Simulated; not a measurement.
## Electronic structure of CH8N2SSi (SMILES C[Si](N)(N)S) in real space

```json
{"atom": "C", "x (Å)": "-1.4181", "y (Å)": "0.2801", "z (Å)": "0.6107"}
{"atom": "Si", "x (Å)": "0.2501", "y (Å)": "-0.0159", "z (Å)": "-0.1903"}
{"atom": "N", "x (Å)": "1.3527", "y (Å)": "-0.3393", "z (Å)": "1.0964"}
{"atom": "N", "x (Å)": "0.4251", "y (Å)": "-1.3320", "z (Å)": "-1.2812"}
{"atom": "S", "x (Å)": "0.6513", "y (Å)": "1.6841", "z (Å)": "-1.4828"}
{"atom": "H", "x (Å)": "-1.4081", "y (Å)": "1.1637", "z (Å)": "1.2692"}
{"atom": "H", "x (Å)": "-1.7052", "y (Å)": "-0.5918", "z (Å)": "1.2195"}
{"atom": "H", "x (Å)": "-2.1931", "y (Å)": "0.4386", "z (Å)": "-0.1544"}
{"atom": "H", "x (Å)": "2.3374", "y (Å)": "-0.4471", "z (Å)": "0.8772"}
{"atom": "H", "x (Å)": "1.2367", "y (Å)": "0.1445", "z (Å)": "1.9795"}
{"atom": "H", "x (Å)": "0.0858", "y (Å)": "-1.2867", "z (Å)": "-2.2333"}
{"atom": "H", "x (Å)": "0.5017", "y (Å)": "-2.2802", "z (Å)": "-0.9342"}
{"atom": "H", "x (Å)": "-0.0960", "y (Å)": "2.5473", "z (Å)": "-0.7613"}
```

The calculation used RKS PBE0-D4/def2-SVP.

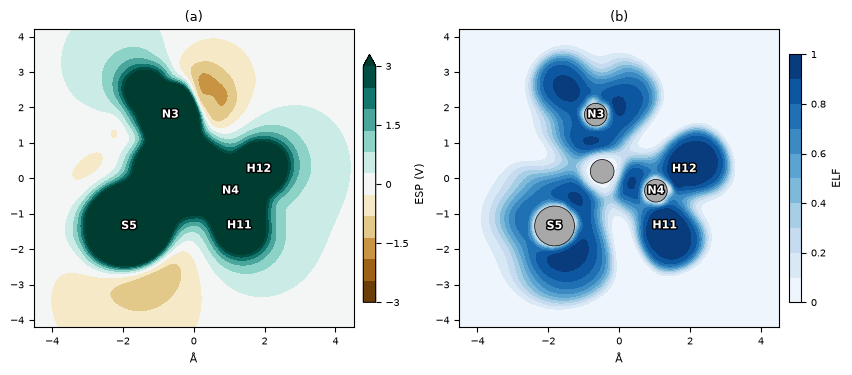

Figure 1. (a) molecular electrostatic potential; (b) electron localisation function on the plane of atoms H11, N4 and H12. Grey discs cover the atomic cores in the ELF map.

What do the fields say about this system?

Atoms in the plane: N, S and H. N–H (1.01 Å): the ELF climbs to about 1 towards the hydrogen, as it does in any bond to H (a covalent bond by its length). The ELF also peaks beside S5 and N3, away from the bonds: lone-pair regions. In this plane, outside the dense part of the molecule, the potential is most negative (−1.6 V) near N3.

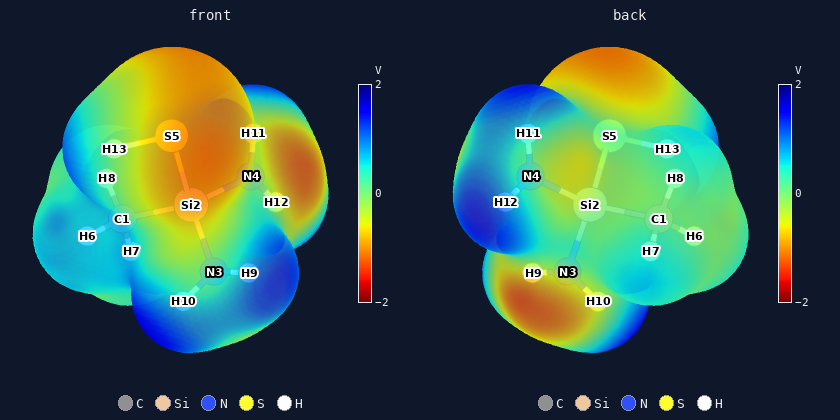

Figure 2. The electrostatic potential painted on the density surface at 0.002 e/bohr³, seen from the front and from behind; red is negative and blue positive.

Describe the electrostatic potential map.

The most negative region (about −1.2 V) lies over N3, N4 and S5, the most positive (about +1.6 V) over H10.

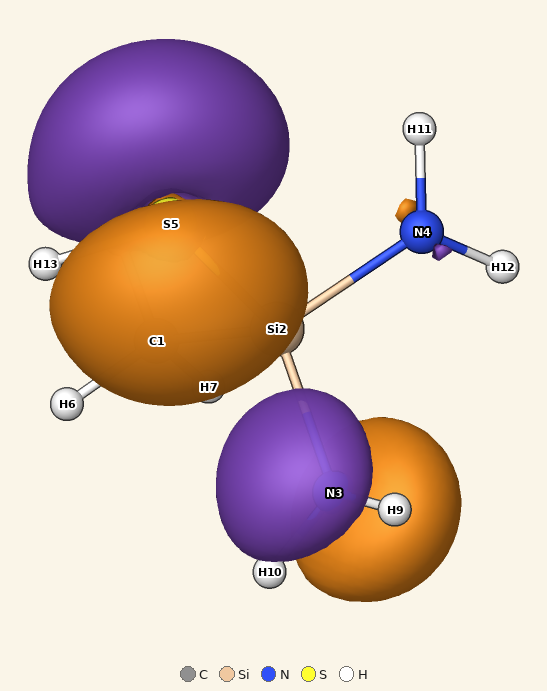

Figure 3. The HOMO at ±0.1 Å⁻³ᐟ² (orange and purple are the two phases), seen at a tilt.

What is the character of this orbital?

By Hirshfeld shares it lies mainly on S5 (about 65 %) and N3 (about 20 %). Its energy is −6.66 eV.

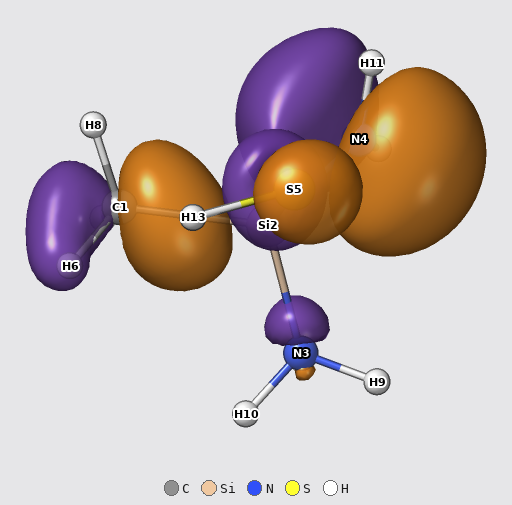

Figure 4. The HOMO−1 at ±0.1 Å⁻³ᐟ² (orange and purple are the two phases), seen at a tilt.

Describe this orbital and give its energy.

By Hirshfeld shares it lies mainly on N4 (about 60 %), Si2 (about 10 %), C1 (about 10 %) and S5 (about 5 %). Its energy is −7.08 eV.

Cost: the PBE0-D4/def2-SVP relaxation behind this (13 atoms in its input) needed 40 s on 2 threads of Arm Neoverse V1, with a peak memory of 0.29 GiB. Launch command: `dft run input.yaml --threads 2 --pin off --max-ram 3072MiB --backend cpu --events-out ev --progress --plain --runs-dir out`. The host was shared, so the time is rough. The program was a development build.
